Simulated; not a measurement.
# SrNbO3: a trial structure relaxed

Where does this trial cell of SrNbO3 go when cell and atoms are let free?

Method: DFT PBE, scalar-relativistic, plane waves, PAW.

1 further run of the same task is left out (set aside as unsound or not needed).

## 1. The starting structure

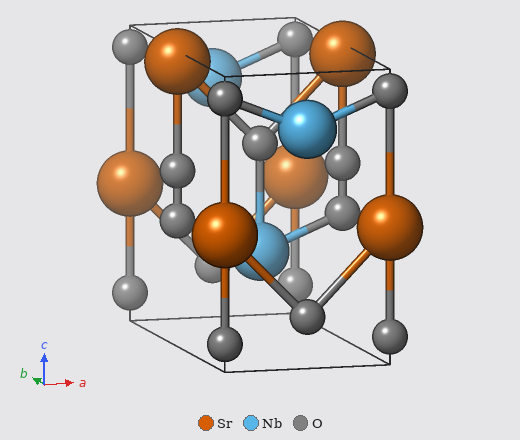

Start, viewed slightly off an axis; strontium orange, niobium blue, oxygen grey. Atoms on the faces are drawn again on the opposite ones. The cell drawn here is the conventional one.

Structure file:

```xyz
5
Lattice="3.7514 0.0000 0.0000 0.0000 3.7056 3.2657 0.0000 -3.7056 3.2657" Properties=species:S:1:pos:R:3 pbc="T T T"
Sr    0.0000    0.0000    3.0346
Nb    1.8757    0.0000    5.2878
O     1.8757    0.0000    1.1402
O     0.0000    0.0000    6.0484
O     0.0000    0.0000    0.6216
```

The cell is invented: random cell by space group and Wyckoff sites (Amm2, No. 38). The dimensions are guesses.

## 2. A first look at the guess

The input, input.yaml:

```yaml
crystal:
  lattice:
    - [3.75144354, 0.0, 0.0]
    - [0.0, 3.7056323, 3.26568866]
    - [0.0, -3.7056323, 3.26568866]
  atoms:
    - { symbol: Sr, position: [0.0, 0.46461503, 0.46461503] }
    - { symbol: Nb, position: [0.5, 0.80960522, 0.80960522] }
    - { symbol: O, position: [0.5, 0.17457276, 0.17457276] }
    - { symbol: O, position: [0.0, 0.92605902, 0.92605902] }
    - { symbol: O, position: [0.0, 0.09517297, 0.09517297] }
basis:
  ecutwfc: 420
kpoints:
  mp_grid: { grid: [4, 4, 4] }
hamiltonian:
  xc: pbe
scf:
  occupations: { method: gaussian, width: 0.1 }
  lower_state_search: "off"
output:
  forces: true
  stress: true
  eigenvalues: true
```

Started as:

```sh
dft run input.yaml --threads 1 --pin off --max-ram 2560MiB --backend cpu --events-out ev --progress --plain --runs-dir out
```

The log of the run (excerpt; [...] marks lines left out):

```text
Warning: RAYON_NUM_THREADS=1 ignored (pool sized by the plan → 1); use --threads N
[...]
Pseudopotentials: kind: paw
Pseudopotential: Sr, paw, valence charge 10, recommended cutoff 420 eV (normal), Sr.paw
Pseudopotential: Nb, paw, valence charge 13, recommended cutoff 420 eV (normal), Nb.paw
Pseudopotential: O, paw, valence charge 6, recommended cutoff 420 eV (normal), O.paw
Functional definition: PBE
[...]
Crystal: 5 atoms, lattice volume = 90.796 Å³
Basis set: ecut = 420 eV, 1791 PW (Γ), exchange–correlation on 54×72×72 points (8 copies of the dense FFT grid, shifted against one another)
Bands: 26, of which v1, the nominal top of the filled ones, is band 21 counted from 1 (20 counted from 0)
Symmetry: 4 space group operations
[...]
SCF converged after 9 iterations
Free energy (F): -9787.414011 eV
[...]
E sigma→0 (E₀):  -9787.398729 eV
Entropy (-TS):   -0.030564 eV (-6.113 meV/atom)
Fermi energy:    8.465898 eV
[...]
--- Forces (eV/Å), atoms counted from 1 ---
  atom   1  Sr     0.00000000     0.00000000    -3.82918672
  atom   2  Nb     0.00000000     0.00000000     3.39943891
  atom   3  O      0.00000000     0.00000000    -1.24358702
  atom   4  O      0.00000000     0.00000000   -17.36826372
  atom   5  O      0.00000000     0.00000000    19.04166237
[...]
--- Stress (GPa, compression-positive) ---
       24.157247       0.000000       0.000000
        0.000000      -1.798596       0.000000
        0.000000       0.000000      39.227845
  P = ⅓ Tr σ = 20.5288 GPa (205.288 kbar)
--- Band table (eV; the first three rows and the last of 21) ---
[... band rows left out ...]
[...]
```

It took 5.4 s on 1 thread of Arm Neoverse V1, shared host; peak memory 0.32 GiB.

The probe gives pressure 20.5 GPa, largest force 19.04 eV/Å, gap on this mesh none (metal). A cheap, loose relaxation comes first.

(Part 1 of 3 ends here.)
